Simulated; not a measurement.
# States layer by layer in CO/Re(0001)

The density of states of CO/Re(0001), projected onto the atoms of each layer (PBE, 6 × 6 k-points in the plane). Symbols along the top name the layers, the dashed line is the Fermi level. The brightest or darkest 1 % of values share one colour.

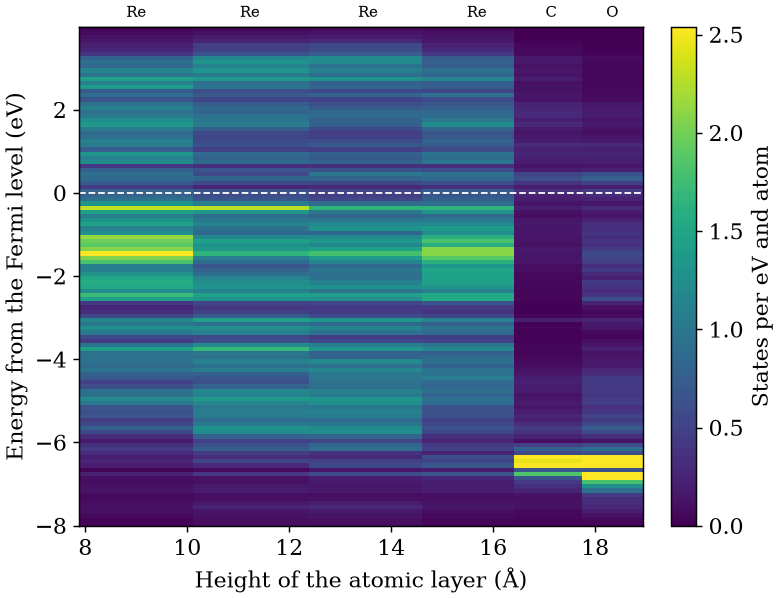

The filled O states in this window gather around −6.7 eV: 56 % of them lie within 0.75 eV of it. Within 1 eV of the Fermi level the Re layer at 9.0 Å has the most states, 1.08 per eV and atom, and the C layer at 17.1 Å (one atom a cell, where full layers have four) the fewest, 0.23. There is one CO to 26.4 Å² of surface. CO sits on the upper face alone, in hcp hollows; whether it would rather sit elsewhere isn't told here. The lower face is bare. Spin–orbit coupling is left out.

Values given without a source come from calculations.

The run (relaxation of atoms and DOS, PBE, Re16CO, 18 atoms, k-mesh 6×6×1, cutoff 420 eV) took 2.8 min on 4 threads of Arm Neoverse V1, shared host.
